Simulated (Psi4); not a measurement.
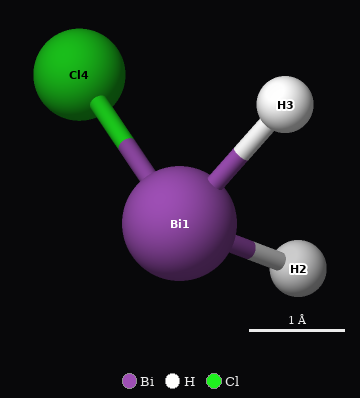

Figure 1. The input geometry (ball-and-stick view, seen at a tilt; atoms are numbered from 1 in the order of the input). Sticks mark near contacts. Bond lengths as drawn: Bi–Cl 2.50 Å and Bi–H 1.77 Å.

# BiH₂Cl: single-point calculation

The run: single-point calculation of BiH₂Cl. Method and program: SCAN/def2-SVP, RKS, core potentials def2 (Psi4 1.11).

The geometry comes from this level: GFN2-xTB.

**Input file (job.in)**
```
memory 1600 mb

molecule {
  0 1
  Bi     0.073780     0.140840     0.857770
  H      1.514100     0.135430    -0.172530
  H     -0.588940     1.398780    -0.196480
  Cl    -0.998940    -1.675050    -0.488760
  units angstrom
  symmetry c1
}

set puream true
set scf_type pk
set dft_radial_points 99
set dft_spherical_points 590
set d_convergence 0.001
set e_convergence 0.001

energy_value, wavefunction = energy("scan/def2-SVP", return_wfn=True)
print_variables()
```

Machine: 1 thread of AMD EPYC (Zen 3), 64 GiB of memory available, shared host.

Launch command:
```bash
psi4 -n 1 job.in job.out
```

**Log**
```
Psi4 1.11 release

   => Loading Basis Set <=

    Name: DEF2-SVP
    Role: ORBITAL
    Keyword: BASIS

    !!!  WARNING: ECP capability is in beta. Please check occupations closely.  !!!

         ---------------------------------------------------------
                                   SCF
                              RKS Reference
                        1 Threads,   1525 MiB Core
         ---------------------------------------------------------

  ==> Geometry <==

    Molecular point group: c1
    Full point group: C1

    Geometry (in Angstrom), charge = 0, multiplicity = 1:

       Center              X                  Y                   Z               Mass
    ------------   -----------------  -----------------  -----------------  -----------------
         BI           0.149322535973     0.253033088631     0.199977600477   208.980399100000
         H            1.589642535973     0.247623088631    -0.830322399523     1.007825032230
         H           -0.513397464027     1.510973088631    -0.854272399523     1.007825032230
         CL          -0.923397464027    -1.562856911369    -1.146552399523    34.968852682000

  Running in c1 symmetry.

  Rotational constants: A =      2.68527  B =      0.08828  C =      0.08818 [cm^-1]
  Rotational constants: A =  80502.38284  B =   2646.56979  C =   2643.64395 [MHz]
  Nuclear repulsion =  102.430698248271369

  Charge       = 0
  Multiplicity = 1
  Electrons    = 42
  Nalpha       = 21
  Nbeta        = 21

  ==> Algorithm <==

  SCF Algorithm Type is PK.
  DIIS enabled.
  MOM disabled.
  Fractional occupation disabled.
  Guess Type is SAD.
  Energy threshold   = 1.00e-03
  Density threshold  = 1.00e-03
  Integral threshold = 1.00e-12

  ==> Primary Basis <==

  Basis Set: DEF2-SVP
    Blend: DEF2-SVP
    Number of shells: 24
    Number of basis functions: 54
    Number of Cartesian functions: 57
    Spherical Harmonics?: true
    Max angular momentum: 2

  Core potential: DEF2-SVP
    Number of shells: 4
    Number of ECP primitives: 18
    Number of ECP core electrons: 60
    Max angular momentum: 3

  ==> DFT Potential <==

   => LibXC <=

    Version 7.1.2

   => Composite Functional: SCAN <=

    Deriv               =              1
    GGA                 =           TRUE
    Meta                =           TRUE

    Exchange Hybrid     =          FALSE
    MP2 Hybrid          =          FALSE

   => Exchange Functionals <=

    1.0000   XC_MGGA_X_SCAN

   => Correlation Functionals <=

    1.0000   XC_MGGA_C_SCAN

   => LibXC Density Thresholds  <==

    XC_MGGA_C_SCAN:  1.00E-15
    XC_MGGA_X_SCAN:  1.00E-15

   => Molecular Quadrature <=

    Radial Scheme          =       TREUTLER
    Pruning Scheme         =           NONE
    Nuclear Scheme         =       TREUTLER

    Blocking Scheme        =         OCTREE
    BS radius alpha        =              1
    Pruning alpha          =              1
    Radial Points          =             99
    Spherical Points       =            590
    Total Points           =         218145
    Total Blocks           =           1631
    Max Points             =            256
    Max Functions          =             54
    Weights Tolerance      =       1.00E-15

  ==> Integral Setup <==

  Using in-core PK algorithm.
   Calculation information:
      Number of atoms:                   4
      Number of AO shells:              24
      Number of primitives:             51
      Number of atomic orbitals:        57
      Number of basis functions:        54

      Integral cutoff                 1.00e-12
      Number of threads:                 1

  Performing in-core PK
  Using 2206710 doubles for integral storage.
  We computed 42957 shell quartets total.
  Whereas there are 45150 unique shell quartets.

  ==> DiskJK: Disk-Based J/K Matrices <==

    J tasked:                  Yes
    K tasked:                   No
    wK tasked:                  No
    Memory [MiB]:              419
    Schwarz Cutoff:          1E-12

  Cached 100.0% of DFT collocation blocks in 0.708 [GiB].

  Minimum eigenvalue in the overlap matrix is 1.7383410389E-02.
  Reciprocal condition number of the overlap matrix is 4.7172175733E-03.
    Using symmetric orthogonalization.

  ==> Pre-Iterations <==

  SCF Guess: Superposition of Atomic Densities via on-the-fly atomic UHF (no occupation information).

   -------------------------
    Irrep   Nso     Nmo
   -------------------------
     A         54      54
   -------------------------
    Total      54      54
   -------------------------

  ==> Iterations <==

                        Total Energy        Delta E     RMS |[F,P]|

   @RKS iter SAD:  -674.21668812557584   -6.74217e+02   0.00000e+00
   @RKS iter   1:  -675.92869399142467   -1.71201e+00   6.96474e-03 ADIIS/DIIS
   @RKS iter   2:  -675.95821020931601   -2.95162e-02   6.09648e-03 ADIIS/DIIS
   @RKS iter   3:  -676.01025561825247   -5.20454e-02   9.54328e-04 ADIIS/DIIS
   @RKS iter   4:  -676.01198864316120   -1.73302e-03   3.22766e-04 ADIIS/DIIS
   @RKS iter   5:  -676.01219234147197   -2.03698e-04   1.30330e-04 ADIIS/DIIS
  Energy and wave function converged.

  ==> Post-Iterations <==

   Electrons on quadrature grid:
      Ntotal   =   42.0000005892 ; deviation = 5.892e-07

    Orbital Energies [Eh]
    ---------------------

    Doubly Occupied:

       1A   -101.165150     2A     -9.334310     3A     -7.083755
       4A     -7.075456     5A     -7.075211     6A     -5.955874
       7A     -3.693510     8A     -3.687563     9A     -3.683537
      10A     -1.048056    11A     -1.044799    12A     -1.040672
      13A     -1.038947    14A     -1.035409    15A     -0.739117
      16A     -0.593037    17A     -0.329812    18A     -0.326393
      19A     -0.294010    20A     -0.258249    21A     -0.248016

    Virtual:

      22A     -0.094984    23A     -0.032831    24A     -0.004113
      25A      0.237978    26A      0.244332    27A      0.260931
      28A      0.281733    29A      0.291791    30A      0.293075
      31A      0.322102    32A      0.431454    33A      0.448650
      34A      0.556118    35A      0.619724    36A      0.650949
      37A      0.791157    38A      0.795839    39A      0.798753
      40A      0.803239    41A      0.850539    42A      0.968431
      43A      0.972709    44A      1.194175    45A      1.391070
      46A      1.460698    47A      1.569252    48A      1.628354
      49A      1.811107    50A      1.844324    51A     21.206375
      52A     21.282403    53A     21.290898    54A     54.426584

    Final Occupation by Irrep:
              A
    DOCC [    21 ]
    NA   [    21 ]
    NB   [    21 ]

  @RKS Final Energy:  -676.01219234147197

   => Energetics <=

    Nuclear Repulsion Energy =            102.4306982482713693
    One-Electron Energy =               -1214.2080776991238054
    Two-Electron Energy =                 482.0227015360072187
    DFT Exchange-Correlation Energy =     -46.2575144266266278
    Empirical Dispersion Energy =           0.0000000000000000
    VV10 Nonlocal Energy =                  0.0000000000000000
    Total Energy =                       -676.0121923414719731

Computation Completed

Properties will be evaluated at   0.000000,   0.000000,   0.000000 [a0]

Properties computed using the SCF density matrix

 Multipole Moments:

 ------------------------------------------------------------------------------------
     Multipole            Electronic (a.u.)      Nuclear  (a.u.)        Total (a.u.)
 ------------------------------------------------------------------------------------

 L = 1.  Multiply by 2.5417464519 to convert [e a0] to [Debye]
 Dipole X            :         21.6572042          -21.1405428            0.5166614
 Dipole Y            :         36.7671947          -35.8862965            0.8808982
 Dipole Z            :         32.2316150          -31.3250466            0.9065684
 Magnitude           :                                                    1.3655720

 ------------------------------------------------------------------------------------

	total time  =          6 seconds =       0.10 minutes

  Variable Map:
  ----------------------------------------------------------------------------
  "CURRENT ENERGY"              =>    -676.012192341472
  "CURRENT REFERENCE ENERGY"    =>    -676.012192341472
  "DD SOLVATION ENERGY"         =>       0.000000000000
  "DFT FUNCTIONAL TOTAL ENERGY" =>    -676.012192341472
  "DFT TOTAL ENERGY"            =>    -676.012192341472
  "DFT VV10 ENERGY"             =>       0.000000000000
  "DFT XC ENERGY"               =>     -46.257514426627
  "GRID ELECTRONS ALPHA"        =>      21.000000294603
  "GRID ELECTRONS BETA"         =>      21.000000294603
  "GRID ELECTRONS TOTAL"        =>      42.000000589206
  "NUCLEAR REPULSION ENERGY"    =>     102.430698248271
  "ONE-ELECTRON ENERGY"         =>   -1214.208077699124
  "PCM POLARIZATION ENERGY"     =>       0.000000000000
  "PE ENERGY"                   =>       0.000000000000
  "SCF ITERATION ENERGY"        =>    -676.012192341472
  "SCF ITERATIONS"              =>       5.000000000000
  "SCF TOTAL ENERGY"            =>    -676.012192341472
  "TWO-ELECTRON ENERGY"         =>     482.022701536007
  "XC GRID RADIAL POINTS"       =>      99.000000000000
  "XC GRID SPHERICAL POINTS"    =>     590.000000000000
  "XC GRID TOTAL POINTS"        =>  218145.000000000000

  Array Variable Map:
  ----------------------------------------------------------------------------
  "CURRENT DIPOLE"              =>       0.516661403497 ... 0.906568389217 1 by 3
  "SCF DIPOLE"                  =>       0.516661403497 ... 0.906568389217 1 by 3
  "SCF TOTAL ENERGIES"          =>    -674.216688125576 ... -676.012192341472 1 by 6

    Psi4 run time: 0:00:06.31
```

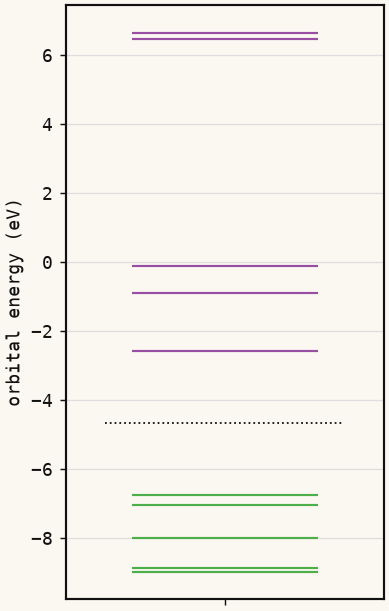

Figure 2. Orbital energies near the frontier; the dotted line parts filled from empty levels, and levels within 0.02 eV of each other stand side by side. Highest filled −6.75 eV, lowest empty −2.58 eV, 4.17 eV apart.

**Summary**

```csv
quantity,value
outcome,converged
total energy,−676.012192 hartree
basis functions,54
HOMO,−6.75 eV
LUMO,−2.58 eV
dipole moment,3.47 D
wall time,7.8 s
peak memory,0.95 GiB
```

Settings noted for this run: scf_conv set to 0.001 (from 0.01). These settings are looser than, or depart from, a standard set-up, so the numbers are not reference values for this system.
